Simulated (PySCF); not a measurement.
Run report: C2H2F2, property calculation

- system: C2H2F2, SMILES C=C(F)F
- method: B3LYP/cc-pVDZ, RKS (PySCF 2.14.0)

The geometry comes from this level: PBE0-D4/def2-TZVP.

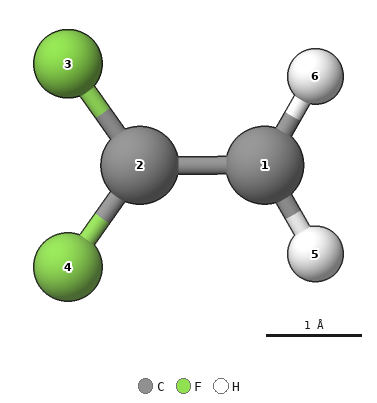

Figure 1. The structure as given in the input (ball-and-stick view, seen on its broad side; atoms are numbered from 1 in the order of the input).

### The input (job.py)
```python
import numpy
from pyscf import gto, scf, dft, lo

mol = gto.Mole()
mol.atom = '''
C     -0.219019     0.890061    -1.028767
C      0.198421    -0.745686     0.793874
F     -0.859636    -0.687104     3.037924
F      1.737036    -2.687380     0.648176
H      0.744930     0.681435    -2.812668
H     -1.522363     2.427920    -0.726033
'''
mol.verbose = 3
mol.charge = 0
mol.unit = 'bohr'
mol.basis = 'cc-pvdz'
mol.max_memory = 1860
mol.build()

mf = dft.RKS(mol, xc='b3lyp')
mf.conv_tol = 0.0001
mf.grids.level = 4
mf.kernel()

energy = mf.e_tot
print(f'total energy: {energy:.8f} hartree')
dip = mf.dip_moment()
pop, q = mf.mulliken_pop()
quad = mf.quad_moment()
occ = mf.mo_coeff[:, mf.mo_occ > 0]
iaos = lo.vec_lowdin(lo.iao.iao(mol, occ), mf.get_ovlp())
c = iaos.T @ mf.get_ovlp() @ occ
pop_iao, q_iao = scf.hf.mulliken_pop(lo.iao.reference_mol(mol), (c * mf.mo_occ[mf.mo_occ > 0]) @ c.T, numpy.eye(c.shape[0]), verbose=0)
print('IAO charges', numpy.round(q_iao, 4))
```

Launched with:
```bash
OMP_NUM_THREADS=1 python job.py
```

### Log
```
converged SCF energy = -277.078214552323
total energy: -277.07821455 hartree
Dipole moment(X, Y, Z, Debye): -0.15877,  0.62194, -0.69308
 ** Mulliken pop  **
pop of  0 C 1s            2.01303
pop of  0 C 2s            0.65064
pop of  0 C 3s            0.35716
pop of  0 C 2px           0.69245
pop of  0 C 2py           0.71357
pop of  0 C 2pz           0.73107
pop of  0 C 3px           0.35514
pop of  0 C 3py           0.28741
pop of  0 C 3pz           0.22373
pop of  0 C 3dxy          0.00509
pop of  0 C 3dyz          0.00964
pop of  0 C 3dz^2         0.00982
pop of  0 C 3dxz          0.00843
pop of  0 C 3dx2-y2       0.00493
pop of  1 C 1s            2.01081
pop of  1 C 2s            0.69697
pop of  1 C 3s            0.31459
pop of  1 C 2px           0.61944
pop of  1 C 2py           0.67143
pop of  1 C 2pz           0.66620
pop of  1 C 3px           0.22622
pop of  1 C 3py           0.18866
pop of  1 C 3pz           0.14325
pop of  1 C 3dxy          0.03951
pop of  1 C 3dyz          0.04507
pop of  1 C 3dz^2         0.06254
pop of  1 C 3dxz          0.04863
pop of  1 C 3dx2-y2       0.03722
pop of  2 F 1s            2.00636
pop of  2 F 2s            0.90173
pop of  2 F 3s            0.97103
pop of  2 F 2px           1.15127
pop of  2 F 2py           1.20350
pop of  2 F 2pz           0.99310
pop of  2 F 3px           0.65822
pop of  2 F 3py           0.68952
pop of  2 F 3pz           0.54014
pop of  2 F 3dxy          0.00028
pop of  2 F 3dyz          0.00117
pop of  2 F 3dz^2         0.00272
pop of  2 F 3dxz          0.00237
pop of  2 F 3dx2-y2       0.00033
pop of  3 F 1s            2.00636
pop of  3 F 2s            0.90173
pop of  3 F 3s            0.97103
pop of  3 F 2px           1.09783
pop of  3 F 2py           1.04218
pop of  3 F 2pz           1.20786
pop of  3 F 3px           0.62099
pop of  3 F 3py           0.57715
pop of  3 F 3pz           0.68975
pop of  3 F 3dxy          0.00281
pop of  3 F 3dyz          0.00084
pop of  3 F 3dz^2         0.00098
pop of  3 F 3dxz          0.00054
pop of  3 F 3dx2-y2       0.00168
pop of  4 H 1s            0.74388
pop of  4 H 2s            0.18651
pop of  4 H 2px           0.00938
pop of  4 H 2py           0.00591
pop of  4 H 2pz           0.01625
pop of  5 H 1s            0.74386
pop of  5 H 2s            0.18652
pop of  5 H 2px           0.01202
pop of  5 H 2py           0.01388
pop of  5 H 2pz           0.00565
 ** Mulliken atomic charges  **
charge of    0C =     -0.06209
charge of    1C =      0.22945
charge of    2F =     -0.12174
charge of    3F =     -0.12174
charge of    4H =      0.03806
charge of    5H =      0.03807
Traceless quadrupole moment (Debye*A):

IAO charges [-0.4409  0.5674 -0.2364 -0.2364  0.1732  0.1731]
```

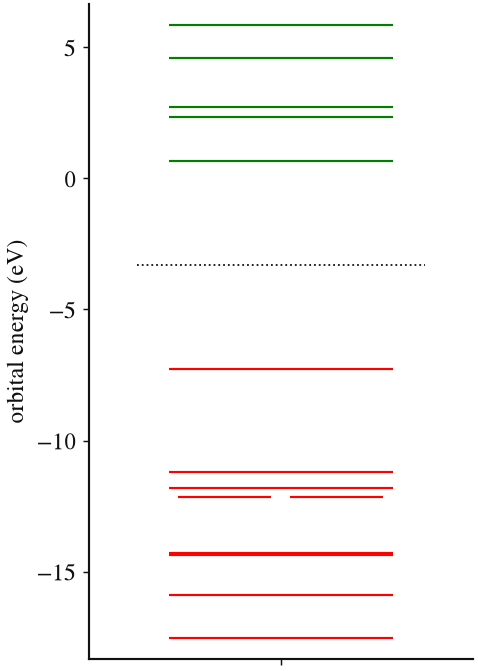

Figure 2. Orbital energies near the frontier; the dotted line parts filled from empty levels, and levels within 0.02 eV of each other stand side by side. Highest filled −7.27 eV, lowest empty 0.65 eV, 7.92 eV apart.

### Key numbers

| quantity | value |
| --- | --- |
| outcome | converged |
| total energy | −277.078215 hartree |
| basis functions | 66 |
| HOMO | −7.27 eV |
| LUMO | 0.65 eV |
| dipole moment | 0.94 D |
| hardware | 1 thread of Intel Xeon @ 2.50GHz (Skylake/Cascade Lake), 189 GiB of memory available, shared host |
| wall time | 13 s |
| peak memory | 0.33 GiB |
